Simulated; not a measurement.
# Sc3B2: one candidate structure, part 2 of 3

Aim: relax Sc3B2 from this start, A-type sesquioxide type (P-3m1, No. 164), and see where it ends.

DFT r2SCAN, scalar-relativistic, plane waves, PAW. Earlier steps stand in the parts before.

## (3) Coarse relaxation

The input, input.yaml:

```yaml
crystal:
  lattice:
    - [3.7188647341, 0.0, 0.0]
    - [-1.8594323671, 3.220631333, 0.0]
    - [0.0, 0.0, 5.7859494468]
  atoms:
    - { symbol: Sc, position: [0.0, 0.0, 0.0] }
    - { symbol: Sc, position: [0.3333333333, 0.6666666667, 0.645] }
    - { symbol: Sc, position: [0.6666666667, 0.3333333333, 0.355] }
    - { symbol: B, position: [0.3333333333, 0.6666666667, 0.245] }
    - { symbol: B, position: [0.6666666667, 0.3333333333, 0.755] }
basis:
  ecutwfc: 500
kpoints:
  mp_grid: { grid: [6, 6, 4] }
hamiltonian:
  xc: r2scan
scf:
  occupations: { method: gaussian, width: 0.1 }
  lower_state_search: "off"
output:
  forces: true
  stress: true
  eigenvalues: true
relax:
  adjacent_minimum: "off"
  f_tol: 0.04
  max_steps: 70
  cell: { stress_tol: 0.4 }
```

Launch:

```
$ dft run input.yaml --threads 1 --pin off --max-ram 2560MiB --backend cpu --events-out ev --progress --plain --runs-dir out
```

Output:

```text
Warning: RAYON_NUM_THREADS=1 ignored (pool sized by the plan → 1); use --threads N
Engine: dft, aarch64-unknown-linux-gnu
Pseudopotentials: kind: paw
Pseudopotential: Sc, paw, valence charge 11, recommended cutoff 500 eV (meta_gga), Sc.paw
Pseudopotential: B, paw, valence charge 3, recommended cutoff 500 eV (meta_gga), B.paw
Functional definition: r2SCAN
  parameter k0 = 0.174
  parameter k1 = 0.065
  parameter a1 = 4.9479
  exchange = r2scan_x(k0 = k0, k1 = k1, a1 = a1)
  correlation = r2scan_c
Crystal: 5 atoms, lattice volume = 69.299 Å³
Basis set: ecut = 500 eV, 1773 PW (Γ), exchange–correlation on 120×120×180 points (64 copies of the dense FFT grid, shifted against one another)
Bands: 25, of which v1, the nominal top of the filled ones, is band 20 counted from 1 (19 counted from 0)
Symmetry: 12 space group operations
Space group: P-3m1 (ITA 164), of the structure as read, at distance tolerance 4.1e-5 Å
k-points: 24 of 144
Non-local potential: Sc, projectors of the file, l = 0: 3, l = 1: 2, l = 2: 3, l = 3: 1
Non-local potential: B, projectors of the file, l = 0: 2, l = 1: 2, l = 2: 1
PAW form: soft (Blöchl's): semilocal exchange-correlation on the pseudo side does not see the compensation charge
PAW frozen core: Sc, regenerated for the run's functional (the file was generated under x = pbe(κ = 0.804, μ = 0.2195149727645171), c = pbe(β = 0.06672455060314922))
PAW frozen core: B, regenerated for the run's functional (the file was generated under x = pbe(κ = 0.804, μ = 0.2195149727645171), c = pbe(β = 0.06672455060314922))
PAW one-centre angular grid: Sc, 590 points (default); XC on 160 Gauss nodes
PAW one-centre angular grid: B, 302 points (default); XC on 160 Gauss nodes
Initial density: superposition of atomic densities (neutral atoms: chi_scale 0, normalization atom), corrected by the library's trained network
Initial wavefunctions: pseudopotential atomic-orbital guess
Functional: x = r2scan, c = r2scan; τ floored in thin density (d = 2e-4 eV/Å³)
SCF iter   1: F=-6734.090536 eV  HF=-6733.991837 eV  |F-HF|=9.87e-2  |Δ(HF+E_count)|=         —  Δρ=1.38e-2  dr2=1.59e-1  dr2_τ=2.62e-1  ethr=1.77e-3  ⟨swp⟩=4.2  Hψ=2583  notcnv=0
preconditioner: auto → Kerker (q_TF=auto, 2.479 Å⁻¹)  [metal: Δε(μ)=0.043 eV  Ē_g=4.917 eV  σ=0.100 eV  W_gap=0.23  n_scr=22 (ndim 8)  ℏωp=17.3 eV  f_vac=0.000  D(μ)=3.27/eV (n_scr^D=34)]
SCF iter   2: F=-6734.160156 eV  HF=-6734.175139 eV  |F-HF|=1.50e-2  |Δ(HF+E_count)|=   1.83e-1  Δρ=7.01e-3  dr2=4.06e-2  dr2_τ=1.07e-3  ethr=4.07e-4  ⟨swp⟩=2.7  Hψ=1389  notcnv=0  defer=23
SCF iter   3: F=-6734.173707 eV  HF=-6734.173145 eV  |F-HF|=5.62e-4  |Δ(HF+E_count)|=   1.99e-3  Δρ=1.89e-3  dr2=2.40e-3  dr2_τ=2.13e-4  ethr=1.04e-4  ⟨swp⟩=2.0  Hψ=947  notcnv=0  defer=23
SCF iter   4: F=-6734.174038 eV  HF=-6734.174047 eV  |F-HF|=9.56e-6  |Δ(HF+E_count)|=   9.02e-4  Δρ=7.47e-4  dr2=5.27e-4  dr2_τ=1.88e-5  ethr=6.14e-6  ⟨swp⟩=2.0  Hψ=829  notcnv=0  defer=23
SCF iter   5: F=-6734.174166 eV  HF=-6734.174160 eV  |F-HF|=5.82e-6  |Δ(HF+E_count)|=   1.13e-4  Δρ=1.67e-4  dr2=2.48e-5  dr2_τ=1.48e-6  ethr=1.35e-6  ⟨swp⟩=2.0  Hψ=854  notcnv=0  defer=23
SCF iter   6: F=-6734.174174 eV  HF=-6734.174175 eV  |F-HF|=1.31e-6  |Δ(HF+E_count)|=   1.48e-5  Δρ=7.60e-5  dr2=6.02e-6  dr2_τ=3.11e-7  ethr=6.37e-8  ⟨swp⟩=2.7  Hψ=1016  notcnv=0  defer=23
SCF iter   7: F=-6734.174177 eV  HF=-6734.174177 eV  |F-HF|=1.09e-7  |Δ(HF+E_count)|=   1.84e-6  Δρ=3.16e-5  dr2=8.04e-7  dr2_τ=1.99e-8  ethr=1.54e-8  ⟨swp⟩=2.0  Hψ=766  notcnv=0  defer=23
SCF iter   8: F=-6734.174177 eV  HF=-6734.174177 eV  |F-HF|=8.71e-9  |Δ(HF+E_count)|=   4.07e-7  Δρ=5.02e-6  dr2=3.11e-8  dr2_τ=9.75e-10  ethr=2.56e-10  ⟨swp⟩=7.5  Hψ=2633  notcnv=0
SCF 1 converged in 8 iterations: F = -6734.174177 eV  dr2 = 3.11e-8
relax step   1: F+E_penalty+E_count = -6734.17417741 eV  Δ(F+E_penalty+E_count) = +0.000e0 eV  max|allowed force component| = 1.850e0 eV/Å  Δτ_max = 0.0000 Å  P = +25.942 GPa  Ω = 69.299 Å³  (8 SCF iters, dr2 threshold 1.00e-7 eV, accepted)
Crystal: 5 atoms, lattice volume = 78.372 Å³
Basis set: ecut = 500 eV, 1959 PW (Γ), exchange–correlation on 120×120×180 points (64 copies of the dense FFT grid, shifted against one another)
Initial density: handed on by an earlier stage of this run
Initial wavefunctions: those handed on with the density
iter 1 solved again at ethr=3.04e-3 eV; its pass at ethr=3.10e-3 eV (dr2=1.18e0 eV) is discarded
SCF iter   1: F=-6734.435614 eV  HF=-6734.910487 eV  |F-HF|=4.75e-1  |Δ(HF+E_count)|=         —  Δρ=2.04e-2  dr2=1.19e0  dr2_τ=5.90e-1  ethr=3.04e-3  ⟨swp⟩=1.0  Hψ=3709  notcnv=0
preconditioner: auto → Kerker (q_TF=auto, 2.429 Å⁻¹)  [metal: Δε(μ)=0.067 eV  Ē_g=4.408 eV  σ=0.100 eV  W_gap=0.35  n_scr=22 (ndim 8)  ℏωp=16.2 eV  f_vac=0.000  D(μ)=3.38/eV (n_scr^D=22)]
SCF iter   2: F=-6735.200075 eV  HF=-6735.308828 eV  |F-HF|=1.09e-1  |Δ(HF+E_count)|=   3.98e-1  Δρ=9.07e-3  dr2=1.70e-1  dr2_τ=6.31e-3  ethr=3.04e-3  ⟨swp⟩=2.2  Hψ=1073  notcnv=0  defer=4
SCF iter   3: F=-6735.265245 eV  HF=-6735.288356 eV  |F-HF|=2.31e-2  |Δ(HF+E_count)|=   2.05e-2  Δρ=3.57e-3  dr2=3.47e-2  dr2_τ=8.05e-4  ethr=4.35e-4  ⟨swp⟩=2.0  Hψ=919  notcnv=0  defer=4
SCF iter   4: F=-6735.283666 eV  HF=-6735.283891 eV  |F-HF|=2.25e-4  |Δ(HF+E_count)|=   4.47e-3  Δρ=9.95e-4  dr2=1.47e-3  dr2_τ=6.17e-5  ethr=8.91e-5  ⟨swp⟩=2.0  Hψ=867  notcnv=0  defer=4
SCF iter   5: F=-6735.284172 eV  HF=-6735.284159 eV  |F-HF|=1.36e-5  |Δ(HF+E_count)|=   2.68e-4  Δρ=3.92e-4  dr2=2.00e-4  dr2_τ=8.47e-6  ethr=3.78e-6  ⟨swp⟩=2.0  Hψ=866  notcnv=0  defer=4
SCF iter   6: F=-6735.284267 eV  HF=-6735.284251 eV  |F-HF|=1.54e-5  |Δ(HF+E_count)|=   9.28e-5  Δρ=1.25e-4  dr2=1.37e-5  dr2_τ=4.60e-7  ethr=5.13e-7  ⟨swp⟩=2.0  Hψ=778  notcnv=0  defer=4
SCF iter   7: F=-6735.284273 eV  HF=-6735.284272 eV  |F-HF|=8.39e-7  |Δ(HF+E_count)|=   2.08e-5  Δρ=3.89e-5  dr2=1.90e-6  dr2_τ=5.00e-8  ethr=3.52e-8  ⟨swp⟩=2.0  Hψ=777  notcnv=0  defer=4
SCF iter   8: F=-6735.284274 eV  HF=-6735.284274 eV  |F-HF|=8.45e-8  |Δ(HF+E_count)|=   1.74e-6  Δρ=1.61e-5  dr2=6.35e-7  dr2_τ=6.58e-9  ethr=1.28e-9  ⟨swp⟩=6.5  Hψ=2457  notcnv=0
SCF iter   9: F=-6735.284274 eV  HF=-6735.284274 eV  |F-HF|=2.00e-8  |Δ(HF+E_count)|=   3.17e-7  Δρ=5.42e-6  dr2=3.76e-8  dr2_τ=7.74e-10  ethr=1.28e-9  ⟨swp⟩=5.0  Hψ=2218  notcnv=0
SCF 2 converged in 9 iterations: F = -6735.284274 eV  dr2 = 3.76e-8
relax step   2: F+E_penalty+E_count = -6735.28427423 eV  Δ(F+E_penalty+E_count) = -1.110e0 eV  max|allowed force component| = 6.740e-1 eV/Å  Δτ_max = 0.0665 Å  P = +6.324 GPa  Ω = 78.372 Å³  energy of the carried Pulay correction = -4.360e-3 eV  (9 SCF iters, dr2 threshold 5.00e-7 eV, accepted)
Crystal: 5 atoms, lattice volume = 80.427 Å³
Basis set: ecut = 500 eV, 2091 PW (Γ), exchange–correlation on 120×120×180 points (64 copies of the dense FFT grid, shifted against one another)
iter 1 solved again at ethr=2.33e-3 eV; its pass at ethr=3.10e-3 eV (dr2=9.10e-1 eV) is discarded
SCF iter   1: F=-6734.906186 eV  HF=-6735.344046 eV  |F-HF|=4.38e-1  |Δ(HF+E_count)|=         —  Δρ=1.70e-2  dr2=9.13e-1  dr2_τ=1.92e0  ethr=2.33e-3  ⟨swp⟩=1.0  Hψ=4009  notcnv=0
preconditioner: auto → Kerker (q_TF=auto, 2.418 Å⁻¹)  [metal: Δε(μ)=0.014 eV  Ē_g=4.500 eV  σ=0.100 eV  W_gap=0.08  n_scr=22 (ndim 8)  ℏωp=16.0 eV  f_vac=0.000  D(μ)=3.44/eV (n_scr^D=22)]
SCF iter   2: F=-6735.491079 eV  HF=-6735.606739 eV  |F-HF|=1.16e-1  |Δ(HF+E_count)|=   2.63e-1  Δρ=8.03e-3  dr2=1.64e-1  dr2_τ=4.53e-3  ethr=2.33e-3  ⟨swp⟩=2.3  Hψ=1046  notcnv=0  defer=2
SCF iter   3: F=-6735.568971 eV  HF=-6735.589211 eV  |F-HF|=2.02e-2  |Δ(HF+E_count)|=   1.75e-2  Δρ=3.26e-3  dr2=2.99e-2  dr2_τ=6.66e-4  ethr=4.20e-4  ⟨swp⟩=2.5  Hψ=948  notcnv=0  defer=3
SCF iter   4: F=-6735.584976 eV  HF=-6735.585174 eV  |F-HF|=1.98e-4  |Δ(HF+E_count)|=   4.04e-3  Δρ=9.28e-4  dr2=1.25e-3  dr2_τ=4.83e-5  ethr=7.66e-5  ⟨swp⟩=2.0  Hψ=864  notcnv=0  defer=3
SCF iter   5: F=-6735.585469 eV  HF=-6735.585410 eV  |F-HF|=5.84e-5  |Δ(HF+E_count)|=   2.36e-4  Δρ=3.75e-4  dr2=1.25e-4  dr2_τ=5.48e-6  ethr=3.21e-6  ⟨swp⟩=2.0  Hψ=877  notcnv=0  defer=3
SCF iter   6: F=-6735.585510 eV  HF=-6735.585502 eV  |F-HF|=7.29e-6  |Δ(HF+E_count)|=   9.18e-5  Δρ=7.72e-5  dr2=5.39e-6  dr2_τ=2.41e-7  ethr=3.20e-7  ⟨swp⟩=2.0  Hψ=777  notcnv=0  defer=3
SCF iter   7: F=-6735.585513 eV  HF=-6735.585512 eV  |F-HF|=8.63e-7  |Δ(HF+E_count)|=   1.02e-5  Δρ=3.08e-5  dr2=1.62e-6  dr2_τ=2.92e-8  ethr=1.28e-9  ⟨swp⟩=8.3  Hψ=2914  notcnv=0
SCF iter   8: F=-6735.585515 eV  HF=-6735.585514 eV  |F-HF|=2.15e-7  |Δ(HF+E_count)|=   1.92e-6  Δρ=1.21e-5  dr2=2.74e-7  dr2_τ=4.67e-9  ethr=1.28e-9  ⟨swp⟩=5.2  Hψ=2274  notcnv=0
SCF 3 converged in 8 iterations: F = -6735.585515 eV  dr2 = 2.74e-7
relax step   3: F+E_penalty+E_count = -6735.58551454 eV  Δ(F+E_penalty+E_count) = -3.012e-1 eV  max|allowed force component| = 3.831e-1 eV/Å  Δτ_max = 0.1238 Å  P = +1.491 GPa  Ω = 80.427 Å³  energy of the carried Pulay correction = -5.274e-3 eV  (8 SCF iters, dr2 threshold 5.00e-7 eV, accepted)
[... 13 lines left out ...]
relax step   4: F+E_penalty+E_count = -6735.64894939 eV  Δ(F+E_penalty+E_count) = -6.343e-2 eV  max|allowed force component| = 2.370e-1 eV/Å  Δτ_max = 0.1079 Å  P = -0.552 GPa  Ω = 80.387 Å³  energy of the carried Pulay correction = -5.257e-3 eV  (8 SCF iters, dr2 threshold 5.00e-7 eV, accepted)
[... 10 lines left out ...]
relax step   5: F+E_penalty+E_count = -6735.66178292 eV  Δ(F+E_penalty+E_count) = -1.283e-2 eV  max|allowed force component| = 1.206e-1 eV/Å  Δτ_max = 0.0153 Å  P = -0.529 GPa  Ω = 80.326 Å³  energy of the carried Pulay correction = -5.230e-3 eV  (6 SCF iters, dr2 threshold 5.00e-7 eV, accepted)
[... 12 lines left out ...]
relax step   6: F+E_penalty+E_count = -6735.67047400 eV  Δ(F+E_penalty+E_count) = -8.691e-3 eV  max|allowed force component| = 1.251e-2 eV/Å  Δτ_max = 0.0054 Å  P = +0.281 GPa  Ω = 79.446 Å³  energy of the carried Pulay correction = -4.841e-3 eV  (6 SCF iters, dr2 threshold 5.00e-7 eV, accepted)
Basis set: ecut = 500 eV, 2029 PW (Γ), exchange–correlation on 128×128×160 points (64 copies of the dense FFT grid, shifted against one another)
Initial wavefunctions: pseudopotential atomic-orbital guess (no wavefunctions were taken with the density)
iter 1 solved again at ethr=6.89e-8 eV; its pass at ethr=3.10e-3 eV (dr2=2.69e-5 eV) is discarded
SCF iter   1: F=-6735.680615 eV  HF=-6735.680487 eV  |F-HF|=1.29e-4  |Δ(HF+E_count)|=         —  Δρ=5.72e-4  dr2=3.06e-5  dr2_τ=2.49e-4  ethr=6.89e-8  ⟨swp⟩=3.1  Hψ=4091  notcnv=0
preconditioner: auto → Kerker (q_TF=auto, 2.423 Å⁻¹)  [metal: Δε(μ)=0.082 eV  Ē_g=4.607 eV  σ=0.100 eV  W_gap=0.42  n_scr=22 (ndim 8)  ℏωp=16.1 eV  f_vac=0.000  D(μ)=3.85/eV (n_scr^D=34)]
SCF iter   2: F=-6735.680622 eV  HF=-6735.680588 eV  |F-HF|=3.35e-5  |Δ(HF+E_count)|=   1.02e-4  Δρ=3.05e-4  dr2=9.07e-6  dr2_τ=1.05e-5  ethr=6.89e-8  ⟨swp⟩=3.0  Hψ=1182  notcnv=0
SCF iter   3: F=-6735.680624 eV  HF=-6735.680623 eV  |F-HF|=5.08e-7  |Δ(HF+E_count)|=   3.50e-5  Δρ=2.84e-5  dr2=1.38e-7  dr2_τ=1.07e-7  ethr=2.33e-8  ⟨swp⟩=2.0  Hψ=1063  notcnv=0
SCF iter   4: F=-6735.680625 eV  HF=-6735.680625 eV  |F-HF|=3.74e-8  |Δ(HF+E_count)|=   2.18e-6  Δρ=5.88e-6  dr2=2.52e-8  dr2_τ=1.85e-9  ethr=3.55e-10  ⟨swp⟩=2.0  Hψ=1017  notcnv=0
SCF iter   5: F=-6735.680625 eV  HF=-6735.680625 eV  |F-HF|=2.01e-9  |Δ(HF+E_count)|=   4.56e-8  Δρ=1.95e-6  dr2=6.14e-9  dr2_τ=1.59e-10  ethr=6.46e-11  ⟨swp⟩=3.0  Hψ=1134  notcnv=0
SCF iter   6: F=-6735.680625 eV  HF=-6735.680625 eV  |F-HF|=6.60e-10  |Δ(HF+E_count)|=   4.69e-9  Δρ=1.00e-6  dr2=1.07e-9  dr2_τ=7.08e-11  ethr=8.21e-12  ⟨swp⟩=4.2  Hψ=1859  notcnv=0
SCF 7 converged in 6 iterations: F = -6735.680625 eV  dr2 = 1.07e-9
relax step   7: F+E_penalty+E_count = -6735.68062543 eV  Δ(F+E_penalty+E_count) = -1.015e-2 eV  max|allowed force component| = 1.326e-2 eV/Å  Δτ_max = 0.0000 Å  P = +0.344 GPa  Ω = 79.446 Å³  stress off target by 3.69e-1 GPa  SCF on the basis re-selected at this cell (its energy is not comparable with the rows above)  (6 SCF iters)
basis re-selected at this cell: Δ(F+E_penalty+E_count) = -1.015e-2 eV, ΔP = +0.063 GPa vs the last step (what re-selecting the basis moved, of the pressure what is left beyond the Pulay correction that the steps carried, after the strain that the cell walked since its last selection, with what the two solves' SCF thresholds leave and, on support functions, any second-order correction that the steps lacked; it is no measure of the basis error at this ecutwfc). The dense FFT grid was sized anew with the basis: this SCF ran on 32×32×40 points, the steps before it on 30×30×45, so part of this shift can come from that change (see relax.cell in the input reference). This SCF's stress stands 3.69e-1 GPa from its target on what of the cell is left free (relax.cell.stress_tol is 4.00e-1 GPa) and its largest allowed force component is 1.33e-2 eV/Å (relax.f_tol is 4.00e-2 eV/Å): within both
SCF converged after 6 iterations
Free energy (F): -6735.680625 eV
Harris-Foulkes:  -6735.680625 eV  (|F-HF|=6.60e-10)
Internal energy: -6735.661386 eV  (E = F + TS)
E sigma→0 (E₀):  -6735.671006 eV
Entropy (-TS):   -0.019240 eV (-3.848 meV/atom)
Fermi energy:    10.176003 eV
--- Per-component energies (eV) ---
  E_band       = -472.052845
  E_kinetic    = 876.164575
  E_local      = -2463.298679  (includes V_loc(G=0)·N_el)
  E_nonlocal   = 266.869313
  E_hartree    = 846.695168
  E_xc         = -363.943380
  E_vxc        = -507.315808  (∫ρ·V_xc dr)
  E_paw        = -3051.608343  (= ΣΔE_a)
  E_vpaw       = -369.265963  (= ΣTr[D̂ρ^β])
  E_aug_tail   = 0.000012  (compensation charges beyond the density's cutoff)
  E_vtau       = 31.403498  (kinetic-family band-sum trace: ∫τ·v_τ [+ j·A + Jᵃ·Aᵃ] dr)
  E_ewald      = -2845.787692
  E_core_change = -0.752360  (= ΣΔE_core)
  E_smearing   = -0.019240  (= −TS)
  E_closure    = -0.000000  (closes the sum)
  Σ components = -6735.680625   (vs F -6735.680625, Δ=0.00e0)
--- Forces (eV/Å), atoms counted from 1 ---
  atom   1  Sc    -0.00000000     0.00000000     0.00000000
  atom   2  Sc     0.00000000    -0.00000000    -0.01325831
  atom   3  Sc    -0.00000000     0.00000000     0.01325831
  atom   4  B      0.00000000     0.00000000    -0.00587936
  atom   5  B      0.00000000    -0.00000000     0.00587936
  max |Σ_I F_I| component: 8.67e-19 eV/Å
--- Stress (GPa, compression-positive) ---
        0.331815       0.000000      -0.000000
        0.000000       0.331815      -0.000000
       -0.000000      -0.000000       0.368839
  P = ⅓ Tr σ = 0.3442 GPa (3.442 kbar)
--- Band table (eV; the first three rows and the last of 24) ---
  k-point 0: bands = ["-41.0935", "-40.9277", "-40.8862", "-18.8388", "-18.7699", "-18.7699", "-18.7118", "-18.6692", "-18.6692", "-18.4472", "-18.4472", "-18.4464", "1.5798", "4.5653", "7.3154", "8.1968", "8.1968", "9.3983", "9.3983", "10.3027", "10.3027", "12.6817", "12.7035", "13.6308", "13.6308"]
  k-point 1: bands = ["-41.0882", "-40.9457", "-40.8735", "-18.8534", "-18.7943", "-18.7943", "-18.6665", "-18.6211", "-18.6211", "-18.4792", "-18.4709", "-18.4709", "1.8842", "4.1776", "7.3656", "7.9354", "7.9354", "9.5557", "9.5557", "10.6540", "10.6540", "11.4834", "12.6656", "12.7900", "12.7900"]
  k-point 2: bands = ["-41.0823", "-40.9601", "-40.8651", "-18.8639", "-18.8105", "-18.8105", "-18.5982", "-18.5566", "-18.5566", "-18.5393", "-18.5193", "-18.5193", "2.3716", "3.5796", "7.5165", "7.7451", "7.7451", "9.6499", "9.6499", "10.6578", "10.9877", "10.9877", "12.7070", "12.7070", "13.1782"]
  k-point 23: bands = ["-41.0583", "-40.9217", "-40.9217", "-18.9486", "-18.9432", "-18.9432", "-18.5366", "-18.5278", "-18.5278", "-18.5045", "-18.4822", "-18.4822", "4.1324", "4.1324", "7.4622", "7.4622", "7.6460", "9.0156", "9.8641", "9.8641", "11.7645", "11.7645", "11.8258", "11.8452", "11.9219"]
--- Relaxed structure (6 steps of the walk, 6 accepted, 1 SCFs on fresh bases) ---
  F+E_penalty+E_count = -6735.68062543 eV   max|allowed force component| = 1.326e-2 eV/Å   (the final SCF, on the basis selected at the relaxed cell)
  cell:  # Å, volume = 79.4462 Å³
    - [4.166174510790653, 3.23396474834065e-11, -8.951070759020027e-33]
    - [-2.0830872554233335, 3.6080129629277415, 2.1791366587168417e-32]
    - [7.234499802800622e-34, 2.929972420134252e-32, 5.28527306645382]
  atoms:
    - { symbol: Sc, position: [1.1463981931642775e-33, -2.1029583761290507e-34, -4.797065005636986e-19] }
    - { symbol: Sc, position: [0.3333333333333333, 0.6666666666666666, 0.6737051585945654] }
    - { symbol: Sc, position: [0.6666666666666666, 0.33333333333333337, 0.3262948414054348] }
    - { symbol: B, position: [0.3333333333333333, 0.6666666666666666, 0.20229350367254786] }
    - { symbol: B, position: [0.6666666666666666, 0.33333333333333337, 0.7977064963274524] }
```

It took 68 s on 1 thread of Arm Neoverse V1, shared host; peak memory 0.55 GiB.

Step by step:

```csv
step,E - E(step 1) (eV/cell),largest force component (eV/Å),pressure (GPa),volume (Å³)
1,0.0000,1.8503,25.94,69.30
2,-1.1101,0.6740,6.32,78.37
3,-1.4113,0.3831,1.49,80.43
4,-1.4748,0.2370,-0.55,80.39
5,-1.4876,0.1206,-0.53,80.33
6,-1.4963,0.0125,0.28,79.45
7,-1.5064,0.0133,0.34,79.45
```

Step 1 is the start. Step 7 repeats the geometry before it on a plane-wave basis chosen anew for that cell, so its energy need not be comparable with the rows above.

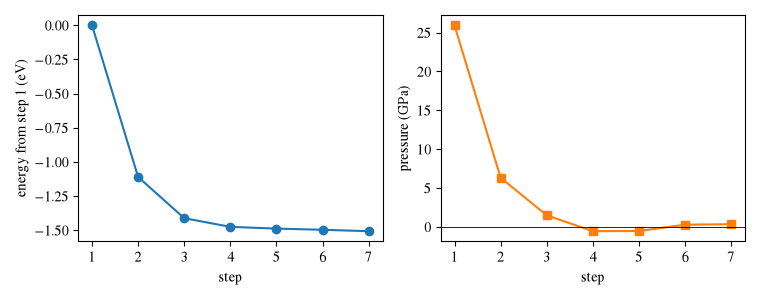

Energy and pressure along the relaxation.

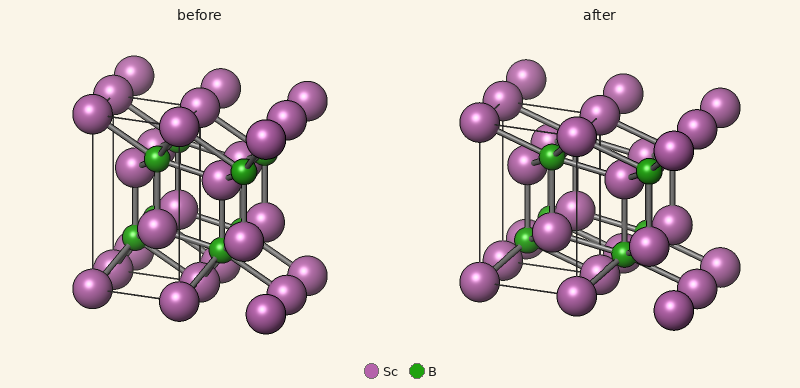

The structure before (left) and after (right) the relaxation, drawn at the same scale.

|  | before | after | change |
| --- | --- | --- | --- |
| a (Å) | 3.719 | 4.166 | +12.0 % |
| b (Å) | 3.719 | 4.166 | +12.0 % |
| c (Å) | 5.786 | 5.285 | -8.7 % |
| volume (Å³/atom) | 13.86 | 15.89 | +14.6 % |
| shortest distance (Å) | 2.239 | 2.492 | +11.3 % |
| space group (0.01 Å) | P-3m1 | P-3m1 | same |

Forces and stress were held to the start's 12 operations: a distortion of lower symmetry was not tested.

(Part 2 of 3 ends here.)
